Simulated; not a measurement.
**AlNH₅ClO₂: molecular dynamics (part 1 of 3)**

- system: AlNH₅ClO₂
- method: RKS PBE-D4/cc-pVDZ

It belongs to a series of runs on one base structure; here: dynamics from the highest image of the converged band. Figures and captions count atoms from 1; the log counts them from 0 in places.

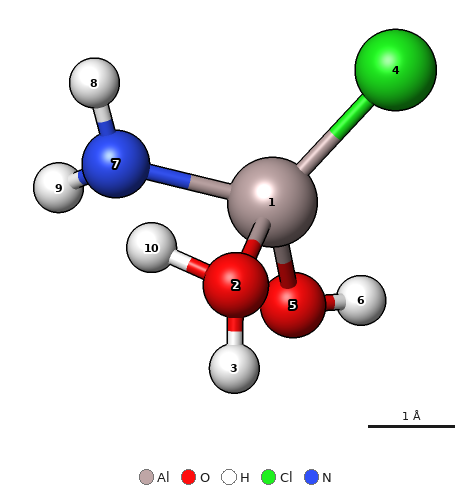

**Figure 1.** The input geometry (ball-and-stick view, seen at a tilt; atoms are numbered from 1 in the order of the input). Sticks mark near contacts. Bond lengths as drawn: Al–Cl 2.15 Å, Al–N 1.91 Å, Al–O 1.75 to 1.96 Å, H–N 1.03 Å and H–O 0.97 to 1.13 Å.

**Input file**
```yaml
crystal:
  periodic: [false, false, false]
  atoms:
    - { symbol: Al, position_ang: [0.048112, 0.305985, 0.093732] }
    - { symbol: O, position_ang: [0.105361, -0.052265, 2.019511] }
    - { symbol: H, position_ang: [-0.757336, -0.280467, 2.421068] }
    - { symbol: Cl, position_ang: [1.658311, -0.694305, -0.922926] }
    - { symbol: O, position_ang: [-1.618456, 0.111383, -0.40008] }
    - { symbol: H, position_ang: [-1.814801, -0.440259, -1.176389] }
    - { symbol: "N", position_ang: [0.423814, 2.032045, 0.817888] }
    - { symbol: H, position_ang: [1.36061, 2.437839, 0.697869] }
    - { symbol: H, position_ang: [-0.259436, 2.780591, 0.644571] }
    - { symbol: H, position_ang: [0.219321, 1.067454, 1.947556] }
basis:
  gaussian: { orbitals: cc-pVDZ }
hamiltonian:
  xc: pbe
  dispersion: d4
md:
  timestep: 0.5
  n_steps: 200
  ensemble: nve
  temperature: 300.0
  initial_velocities: maxwell_boltzmann
  seed: 3050
```

Machine: 2 threads of Arm Neoverse V2, 24 GiB of memory available, shared host.

Launch command:
```bash
dft run input.yaml --threads 2 --pin off --max-ram 3072MiB --backend cpu --events-out ev --progress --plain --runs-dir out
```

**Output**
```
Engine: dft, aarch64-unknown-linux-gnu
Functional definition: PBE
  parameter kappa = 0.804
  parameter beta = 0.06672455060314922
  exchange = pbe_x(kappa = kappa, mu = beta*pi^2/3)
  correlation = pbe_c(beta = beta)
1275 factors; their error is unknown
mean field evaluation 1: about -24759.8792 eV, gradient 9.2e1 eV
mean field evaluation 2: about -24703.3350 eV, gradient 1.8e2 eV
mean field evaluation 4: about -24775.0392 eV, gradient 1.5e1 eV
mean field evaluation 8: about -24775.4376 eV, gradient 1.3e-1 eV
mean field evaluation 16: about -24775.3656 eV, gradient 3.5e-4 eV
mean field -24775.36563890 eV, -910.4778938835 hartree, gradient 1.9e-5 eV, S^2 0.000000; 0 other end points of the search recorded, 0 dependent functions left out
the calculation of the forces begins
reference -24775.36568233 eV, -910.4778954797 hartree; 29, 29 occupied and 74, 74 virtual orbitals, 1275 factors
md step     0: t =     0.00 fs  T =   300.0 K  F+E_penalty+E_count = -24775.56924325 eV  E_kin = 0.310224 eV  conserved = -24775.25901925 eV  (28 SCF iters)
these checks for a lower state are left out or cut short: starts, cluster_reference, orbital_swaps, neighbouring_geometries, increment
1275 factors; their error is unknown
mean field -24775.36063742 eV, -910.4777100825 hartree, gradient 9.3e-6 eV, S^2 0.000000; 0 other end points of the search recorded, 0 dependent functions left out
the calculation of the forces begins
reference -24775.36068086 eV, -910.4777116788 hartree; 29, 29 occupied and 74, 74 virtual orbitals, 1275 factors
md step     1: t =     0.50 fs  T =   295.2 K  F+E_penalty+E_count = -24775.56417139 eV  E_kin = 0.305265 eV  conserved = -24775.25890615 eV  (30 SCF iters)
[... from here on the SCF iterations and repeated set-up lines of each step are left out, up to the last step ...]
md step     2: t =     1.00 fs  T =   282.3 K  F+E_penalty+E_count = -24775.55056269 eV  E_kin = 0.291900 eV  conserved = -24775.25866224 eV  (30 SCF iters)
md step     3: t =     1.50 fs  T =   264.8 K  F+E_penalty+E_count = -24775.53223112 eV  E_kin = 0.273842 eV  conserved = -24775.25838873 eV  (30 SCF iters)
md step     4: t =     2.00 fs  T =   247.0 K  F+E_penalty+E_count = -24775.51354214 eV  E_kin = 0.255371 eV  conserved = -24775.25817138 eV  (30 SCF iters)
md step     5: t =     2.50 fs  T =   232.1 K  F+E_penalty+E_count = -24775.49802347 eV  E_kin = 0.239960 eV  conserved = -24775.25806318 eV  (30 SCF iters)
md step     6: t =     3.00 fs  T =   221.8 K  F+E_penalty+E_count = -24775.48748672 eV  E_kin = 0.229405 eV  conserved = -24775.25808143 eV  (31 SCF iters)
md step     7: t =     3.50 fs  T =   216.2 K  F+E_penalty+E_count = -24775.48173604 eV  E_kin = 0.223526 eV  conserved = -24775.25820975 eV  (31 SCF iters)
md step     8: t =     4.00 fs  T =   213.2 K  F+E_penalty+E_count = -24775.47884892 eV  E_kin = 0.220452 eV  conserved = -24775.25839698 eV  (31 SCF iters)
md step     9: t =     4.50 fs  T =   210.3 K  F+E_penalty+E_count = -24775.47601892 eV  E_kin = 0.217458 eV  conserved = -24775.25856140 eV  (31 SCF iters)
md step    10: t =     5.00 fs  T =   205.3 K  F+E_penalty+E_count = -24775.47086143 eV  E_kin = 0.212250 eV  conserved = -24775.25861178 eV  (31 SCF iters)
md step    11: t =     5.50 fs  T =   197.6 K  F+E_penalty+E_count = -24775.46279200 eV  E_kin = 0.204291 eV  conserved = -24775.25850054 eV  (31 SCF iters)
md step    12: t =     6.00 fs  T =   188.9 K  F+E_penalty+E_count = -24775.45366985 eV  E_kin = 0.195389 eV  conserved = -24775.25828046 eV  (31 SCF iters)
md step    13: t =     6.50 fs  T =   182.6 K  F+E_penalty+E_count = -24775.44690791 eV  E_kin = 0.188805 eV  conserved = -24775.25810319 eV  (31 SCF iters)
md step    14: t =     7.00 fs  T =   180.9 K  F+E_penalty+E_count = -24775.44516714 eV  E_kin = 0.187049 eV  conserved = -24775.25811829 eV  (31 SCF iters)
md step    15: t =     7.50 fs  T =   183.5 K  F+E_penalty+E_count = -24775.44814985 eV  E_kin = 0.189805 eV  conserved = -24775.25834496 eV  (31 SCF iters)
md step    16: t =     8.00 fs  T =   187.3 K  F+E_penalty+E_count = -24775.45233526 eV  E_kin = 0.193687 eV  conserved = -24775.25864831 eV  (31 SCF iters)
md step    17: t =     8.50 fs  T =   187.7 K  F+E_penalty+E_count = -24775.45299085 eV  E_kin = 0.194144 eV  conserved = -24775.25884691 eV  (31 SCF iters)
md step    18: t =     9.00 fs  T =   181.9 K  F+E_penalty+E_count = -24775.44691468 eV  E_kin = 0.188076 eV  conserved = -24775.25883851 eV  (28 SCF iters)
md step    19: t =     9.50 fs  T =   169.6 K  F+E_penalty+E_count = -24775.43405941 eV  E_kin = 0.175421 eV  conserved = -24775.25863849 eV  (31 SCF iters)
md step    20: t =    10.00 fs  T =   153.8 K  F+E_penalty+E_count = -24775.41738703 eV  E_kin = 0.159048 eV  conserved = -24775.25833917 eV  (31 SCF iters)
md step    21: t =    10.50 fs  T =   138.7 K  F+E_penalty+E_count = -24775.40149121 eV  E_kin = 0.143441 eV  conserved = -24775.25805055 eV  (30 SCF iters)
md step    22: t =    11.00 fs  T =   128.6 K  F+E_penalty+E_count = -24775.39087092 eV  E_kin = 0.133009 eV  conserved = -24775.25786219 eV  (31 SCF iters)
md step    23: t =    11.50 fs  T =   126.4 K  F+E_penalty+E_count = -24775.38848720 eV  E_kin = 0.130661 eV  conserved = -24775.25782659 eV  (31 SCF iters)
md step    24: t =    12.00 fs  T =   132.4 K  F+E_penalty+E_count = -24775.39490211 eV  E_kin = 0.136947 eV  conserved = -24775.25795512 eV  (31 SCF iters)
md step    25: t =    12.50 fs  T =   144.9 K  F+E_penalty+E_count = -24775.40809736 eV  E_kin = 0.149880 eV  conserved = -24775.25821691 eV  (31 SCF iters)
md step    26: t =    13.00 fs  T =   160.0 K  F+E_penalty+E_count = -24775.42399209 eV  E_kin = 0.165452 eV  conserved = -24775.25854031 eV  (31 SCF iters)
md step    27: t =    13.50 fs  T =   172.9 K  F+E_penalty+E_count = -24775.43761938 eV  E_kin = 0.178798 eV  conserved = -24775.25882119 eV  (30 SCF iters)
md step    28: t =    14.00 fs  T =   179.7 K  F+E_penalty+E_count = -24775.44478716 eV  E_kin = 0.185837 eV  conserved = -24775.25894967 eV  (29 SCF iters)
md step    29: t =    14.50 fs  T =   178.8 K  F+E_penalty+E_count = -24775.44377136 eV  E_kin = 0.184912 eV  conserved = -24775.25885928 eV  (29 SCF iters)
md step    30: t =    15.00 fs  T =   171.8 K  F+E_penalty+E_count = -24775.43626733 eV  E_kin = 0.177686 eV  conserved = -24775.25858130 eV  (30 SCF iters)
md step    31: t =    15.50 fs  T =   163.0 K  F+E_penalty+E_count = -24775.42682008 eV  E_kin = 0.168568 eV  conserved = -24775.25825242 eV  (30 SCF iters)
md step    32: t =    16.00 fs  T =   157.3 K  F+E_penalty+E_count = -24775.42069421 eV  E_kin = 0.162656 eV  conserved = -24775.25803851 eV  (30 SCF iters)
md step    33: t =    16.50 fs  T =   157.9 K  F+E_penalty+E_count = -24775.42135289 eV  E_kin = 0.163331 eV  conserved = -24775.25802202 eV  (30 SCF iters)
md step    34: t =    17.00 fs  T =   165.4 K  F+E_penalty+E_count = -24775.42917820 eV  E_kin = 0.171015 eV  conserved = -24775.25816293 eV  (30 SCF iters)
md step    35: t =    17.50 fs  T =   177.6 K  F+E_penalty+E_count = -24775.44201985 eV  E_kin = 0.183659 eV  conserved = -24775.25836097 eV  (30 SCF iters)
md step    36: t =    18.00 fs  T =   191.6 K  F+E_penalty+E_count = -24775.45671147 eV  E_kin = 0.198178 eV  conserved = -24775.25853359 eV  (29 SCF iters)
md step    37: t =    18.50 fs  T =   204.8 K  F+E_penalty+E_count = -24775.47040174 eV  E_kin = 0.211762 eV  conserved = -24775.25863928 eV  (28 SCF iters)
md step    38: t =    19.00 fs  T =   215.3 K  F+E_penalty+E_count = -24775.48126849 eV  E_kin = 0.222602 eV  conserved = -24775.25866621 eV  (30 SCF iters)
md step    39: t =    19.50 fs  T =   222.5 K  F+E_penalty+E_count = -24775.48872565 eV  E_kin = 0.230100 eV  conserved = -24775.25862542 eV  (30 SCF iters)
md step    40: t =    20.00 fs  T =   227.0 K  F+E_penalty+E_count = -24775.49323857 eV  E_kin = 0.234688 eV  conserved = -24775.25855041 eV  (30 SCF iters)
md step    41: t =    20.50 fs  T =   229.5 K  F+E_penalty+E_count = -24775.49579538 eV  E_kin = 0.237308 eV  conserved = -24775.25848763 eV  (30 SCF iters)
md step    42: t =    21.00 fs  T =   230.9 K  F+E_penalty+E_count = -24775.49719909 eV  E_kin = 0.238723 eV  conserved = -24775.25847658 eV  (30 SCF iters)
md step    43: t =    21.50 fs  T =   231.1 K  F+E_penalty+E_count = -24775.49748636 eV  E_kin = 0.238958 eV  conserved = -24775.25852811 eV  (30 SCF iters)
md step    44: t =    22.00 fs  T =   229.4 K  F+E_penalty+E_count = -24775.49578739 eV  E_kin = 0.237173 eV  conserved = -24775.25861437 eV  (30 SCF iters)
md step    45: t =    22.50 fs  T =   224.5 K  F+E_penalty+E_count = -24775.49078677 eV  E_kin = 0.232114 eV  conserved = -24775.25867242 eV  (30 SCF iters)
md step    46: t =    23.00 fs  T =   215.7 K  F+E_penalty+E_count = -24775.48170056 eV  E_kin = 0.223071 eV  conserved = -24775.25862941 eV  (30 SCF iters)
md step    47: t =    23.50 fs  T =   204.0 K  F+E_penalty+E_count = -24775.46935921 eV  E_kin = 0.210911 eV  conserved = -24775.25844859 eV  (30 SCF iters)
md step    48: t =    24.00 fs  T =   192.0 K  F+E_penalty+E_count = -24775.45669123 eV  E_kin = 0.198514 eV  conserved = -24775.25817705 eV  (30 SCF iters)
md step    49: t =    24.50 fs  T =   183.7 K  F+E_penalty+E_count = -24775.44792525 eV  E_kin = 0.189974 eV  conserved = -24775.25795141 eV  (30 SCF iters)
md step    50: t =    25.00 fs  T =   182.4 K  F+E_penalty+E_count = -24775.44649298 eV  E_kin = 0.188566 eV  conserved = -24775.25792698 eV  (30 SCF iters)
md step    51: t =    25.50 fs  T =   188.1 K  F+E_penalty+E_count = -24775.45272486 eV  E_kin = 0.194560 eV  conserved = -24775.25816468 eV  (30 SCF iters)
md step    52: t =    26.00 fs  T =   197.7 K  F+E_penalty+E_count = -24775.46298348 eV  E_kin = 0.204408 eV  conserved = -24775.25857581 eV  (29 SCF iters)
md step    53: t =    26.50 fs  T =   205.1 K  F+E_penalty+E_count = -24775.47103389 eV  E_kin = 0.212059 eV  conserved = -24775.25897448 eV  (29 SCF iters)
md step    54: t =    27.00 fs  T =   204.7 K  F+E_penalty+E_count = -24775.47088595 eV  E_kin = 0.211703 eV  conserved = -24775.25918260 eV  (29 SCF iters)
md step    55: t =    27.50 fs  T =   193.8 K  F+E_penalty+E_count = -24775.45955371 eV  E_kin = 0.200452 eV  conserved = -24775.25910192 eV  (29 SCF iters)
md step    56: t =    28.00 fs  T =   173.9 K  F+E_penalty+E_count = -24775.43857570 eV  E_kin = 0.179835 eV  conserved = -24775.25874106 eV  (28 SCF iters)
md step    57: t =    28.50 fs  T =   150.5 K  F+E_penalty+E_count = -24775.41381595 eV  E_kin = 0.155592 eV  conserved = -24775.25822380 eV  (30 SCF iters)
md step    58: t =    29.00 fs  T =   131.2 K  F+E_penalty+E_count = -24775.39344609 eV  E_kin = 0.135676 eV  conserved = -24775.25776993 eV  (30 SCF iters)
md step    59: t =    29.50 fs  T =   122.7 K  F+E_penalty+E_count = -24775.38452390 eV  E_kin = 0.126919 eV  conserved = -24775.25760518 eV  (30 SCF iters)
md step    60: t =    30.00 fs  T =   127.4 K  F+E_penalty+E_count = -24775.38958484 eV  E_kin = 0.131760 eV  conserved = -24775.25782458 eV  (30 SCF iters)
md step    61: t =    30.50 fs  T =   142.1 K  F+E_penalty+E_count = -24775.40523943 eV  E_kin = 0.146916 eV  conserved = -24775.25832293 eV  (30 SCF iters)
md step    62: t =    31.00 fs  T =   159.5 K  F+E_penalty+E_count = -24775.42375507 eV  E_kin = 0.164889 eV  conserved = -24775.25886613 eV  (29 SCF iters)
md step    63: t =    31.50 fs  T =   171.5 K  F+E_penalty+E_count = -24775.43660598 eV  E_kin = 0.177375 eV  conserved = -24775.25923068 eV  (30 SCF iters)
md step    64: t =    32.00 fs  T =   172.8 K  F+E_penalty+E_count = -24775.43795573 eV  E_kin = 0.178661 eV  conserved = -24775.25929471 eV  (30 SCF iters)
md step    65: t =    32.50 fs  T =   162.1 K  F+E_penalty+E_count = -24775.42663611 eV  E_kin = 0.167580 eV  conserved = -24775.25905607 eV  (29 SCF iters)
md step    66: t =    33.00 fs  T =   142.8 K  F+E_penalty+E_count = -24775.40623710 eV  E_kin = 0.147619 eV  conserved = -24775.25861795 eV  (29 SCF iters)
md step    67: t =    33.50 fs  T =   121.2 K  F+E_penalty+E_count = -24775.38349945 eV  E_kin = 0.125343 eV  conserved = -24775.25815669 eV  (30 SCF iters)
md step    68: t =    34.00 fs  T =   104.2 K  F+E_penalty+E_count = -24775.36556385 eV  E_kin = 0.107711 eV  conserved = -24775.25785320 eV  (29 SCF iters)
md step    69: t =    34.50 fs  T =    96.1 K  F+E_penalty+E_count = -24775.35717297 eV  E_kin = 0.099370 eV  conserved = -24775.25780302 eV  (30 SCF iters)
md step    70: t =    35.00 fs  T =    97.9 K  F+E_penalty+E_count = -24775.35917563 eV  E_kin = 0.101202 eV  conserved = -24775.25797383 eV  (30 SCF iters)
md step    71: t =    35.50 fs  T =   107.1 K  F+E_penalty+E_count = -24775.36895784 eV  E_kin = 0.110705 eV  conserved = -24775.25825258 eV  (30 SCF iters)
md step    72: t =    36.00 fs  T =   119.5 K  F+E_penalty+E_count = -24775.38213000 eV  E_kin = 0.123595 eV  conserved = -24775.25853472 eV  (30 SCF iters)
md step    73: t =    36.50 fs  T =   131.0 K  F+E_penalty+E_count = -24775.39418383 eV  E_kin = 0.135414 eV  conserved = -24775.25876966 eV  (30 SCF iters)
md step    74: t =    37.00 fs  T =   137.8 K  F+E_penalty+E_count = -24775.40141077 eV  E_kin = 0.142473 eV  conserved = -24775.25893760 eV  (29 SCF iters)
md step    75: t =    37.50 fs  T =   137.7 K  F+E_penalty+E_count = -24775.40135037 eV  E_kin = 0.142350 eV  conserved = -24775.25900049 eV  (27 SCF iters)
md step    76: t =    38.00 fs  T =   130.1 K  F+E_penalty+E_count = -24775.39342649 eV  E_kin = 0.134538 eV  conserved = -24775.25888878 eV  (29 SCF iters)
md step    77: t =    38.50 fs  T =   117.4 K  F+E_penalty+E_count = -24775.37991537 eV  E_kin = 0.121356 eV  conserved = -24775.25855921 eV  (30 SCF iters)
md step    78: t =    39.00 fs  T =   104.7 K  F+E_penalty+E_count = -24775.36637513 eV  E_kin = 0.108278 eV  conserved = -24775.25809736 eV  (30 SCF iters)
md step    79: t =    39.50 fs  T =    99.0 K  F+E_penalty+E_count = -24775.36012309 eV  E_kin = 0.102371 eV  conserved = -24775.25775195 eV  (30 SCF iters)
md step    80: t =    40.00 fs  T =   105.1 K  F+E_penalty+E_count = -24775.36643700 eV  E_kin = 0.108646 eV  conserved = -24775.25779084 eV  (30 SCF iters)
md step    81: t =    40.50 fs  T =   122.3 K  F+E_penalty+E_count = -24775.38467540 eV  E_kin = 0.126420 eV  conserved = -24775.25825510 eV  (30 SCF iters)
md step    82: t =    41.00 fs  T =   144.0 K  F+E_penalty+E_count = -24775.40778779 eV  E_kin = 0.148912 eV  conserved = -24775.25887574 eV  (30 SCF iters)
md step    83: t =    41.50 fs  T =   161.5 K  F+E_penalty+E_count = -24775.42631886 eV  E_kin = 0.167044 eV  conserved = -24775.25927470 eV  (29 SCF iters)
md step    84: t =    42.00 fs  T =   169.0 K  F+E_penalty+E_count = -24775.43402847 eV  E_kin = 0.174780 eV  conserved = -24775.25924845 eV  (29 SCF iters)
md step    85: t =    42.50 fs  T =   166.4 K  F+E_penalty+E_count = -24775.43099682 eV  E_kin = 0.172113 eV  conserved = -24775.25888425 eV  (29 SCF iters)
md step    86: t =    43.00 fs  T =   158.6 K  F+E_penalty+E_count = -24775.42243562 eV  E_kin = 0.163983 eV  conserved = -24775.25845271 eV  (30 SCF iters)
md step    87: t =    43.50 fs  T =   151.4 K  F+E_penalty+E_count = -24775.41471916 eV  E_kin = 0.156525 eV  conserved = -24775.25819367 eV  (30 SCF iters)
md step    88: t =    44.00 fs  T =   148.5 K  F+E_penalty+E_count = -24775.41177388 eV  E_kin = 0.153606 eV  conserved = -24775.25816793 eV  (30 SCF iters)
md step    89: t =    44.50 fs  T =   150.6 K  F+E_penalty+E_count = -24775.41404288 eV  E_kin = 0.155765 eV  conserved = -24775.25827759 eV  (30 SCF iters)
md step    90: t =    45.00 fs  T =   156.1 K  F+E_penalty+E_count = -24775.41982004 eV  E_kin = 0.161423 eV  conserved = -24775.25839736 eV  (30 SCF iters)
md step    91: t =    45.50 fs  T =   163.1 K  F+E_penalty+E_count = -24775.42710204 eV  E_kin = 0.168627 eV  conserved = -24775.25847553 eV  (30 SCF iters)
md step    92: t =    46.00 fs  T =   170.1 K  F+E_penalty+E_count = -24775.43445254 eV  E_kin = 0.175916 eV  conserved = -24775.25853611 eV  (30 SCF iters)
md step    93: t =    46.50 fs  T =   176.1 K  F+E_penalty+E_count = -24775.44076208 eV  E_kin = 0.182142 eV  conserved = -24775.25862036 eV  (30 SCF iters)
md step    94: t =    47.00 fs  T =   179.9 K  F+E_penalty+E_count = -24775.44471683 eV  E_kin = 0.185986 eV  conserved = -24775.25873095 eV  (28 SCF iters)
md step    95: t =    47.50 fs  T =   179.9 K  F+E_penalty+E_count = -24775.44479818 eV  E_kin = 0.185985 eV  conserved = -24775.25881361 eV  (30 SCF iters)
md step    96: t =    48.00 fs  T =   175.3 K  F+E_penalty+E_count = -24775.44008430 eV  E_kin = 0.181298 eV  conserved = -24775.25878611 eV  (30 SCF iters)
md step    97: t =    48.50 fs  T =   167.1 K  F+E_penalty+E_count = -24775.43140543 eV  E_kin = 0.172798 eV  conserved = -24775.25860787 eV  (30 SCF iters)
md step    98: t =    49.00 fs  T =   158.1 K  F+E_penalty+E_count = -24775.42181603 eV  E_kin = 0.163465 eV  conserved = -24775.25835135 eV  (30 SCF iters)
md step    99: t =    49.50 fs  T =   152.0 K  F+E_penalty+E_count = -24775.41540367 eV  E_kin = 0.157212 eV  conserved = -24775.25819145 eV  (30 SCF iters)
md step   100: t =    50.00 fs  T =   151.3 K  F+E_penalty+E_count = -24775.41469808 eV  E_kin = 0.156431 eV  conserved = -24775.25826713 eV  (30 SCF iters)
md step   101: t =    50.50 fs  T =   154.9 K  F+E_penalty+E_count = -24775.41870707 eV  E_kin = 0.160181 eV  conserved = -24775.25852603 eV  (30 SCF iters)
md step   102: t =    51.00 fs  T =   159.5 K  F+E_penalty+E_count = -24775.42370236 eV  E_kin = 0.164949 eV  conserved = -24775.25875334 eV  (30 SCF iters)
md step   103: t =    51.50 fs  T =   162.0 K  F+E_penalty+E_count = -24775.42628432 eV  E_kin = 0.167497 eV  conserved = -24775.25878704 eV  (29 SCF iters)
md step   104: t =    52.00 fs  T =   161.5 K  F+E_penalty+E_count = -24775.42570669 eV  E_kin = 0.167034 eV  conserved = -24775.25867318 eV  (29 SCF iters)
md step   105: t =    52.50 fs  T =   159.3 K  F+E_penalty+E_count = -24775.42329666 eV  E_kin = 0.164716 eV  conserved = -24775.25858061 eV  (30 SCF iters)
md step   106: t =    53.00 fs  T =   156.2 K  F+E_penalty+E_count = -24775.42012489 eV  E_kin = 0.161526 eV  conserved = -24775.25859844 eV  (29 SCF iters)
```
